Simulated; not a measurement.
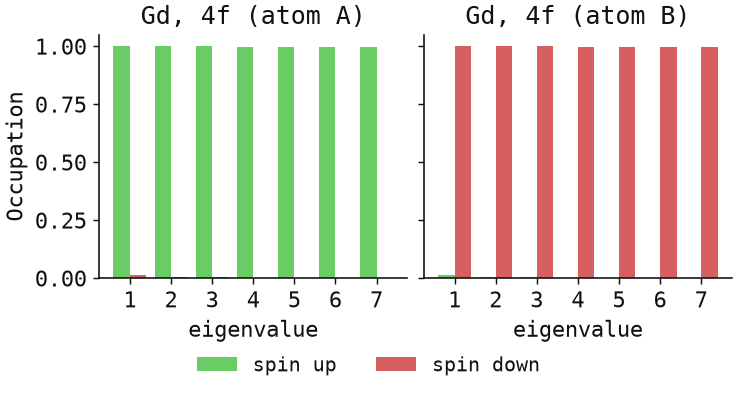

Eigenvalues of the local occupation matrix of the f shell, one panel for each unlike atom (Löwdin-orthogonalised atomic projectors).

System: GdP, space group P4/nmm, 8 atoms in the cell, PbO type.

DFT PBE+U, scalar-relativistic, plane waves, PAW, Ueff = 6 eV on Gd f, spin-polarised, 3×3×3 k mesh, Gaussian smearing of 0.05 eV.

Q: What configuration do these occupations show?

A: Counting eigenvalues over 0.6 as filled, Gd (atom A) has 7 filled f states (f⁷), 7 up and 0 down; the eigenvalues sum to 7.0; Gd (atom B) has 7 filled f states (f⁷), 0 up and 7 down; the eigenvalues sum to 7.0.

The run may have settled in a state above the lowest, so this need not be the ground state. The structure was built from a prototype or by substitution, so it need not be a known phase. The k mesh is coarse for this system. Spin-orbit coupling is left out, which matters for Gd.

Timing: the PBE+U single point behind this (8 atoms in its input) took 29 s (wall time) on 2 threads of Arm Neoverse V2, with a peak memory of 0.64 GiB. The host was shared, so the time is rough. The program was a development build.
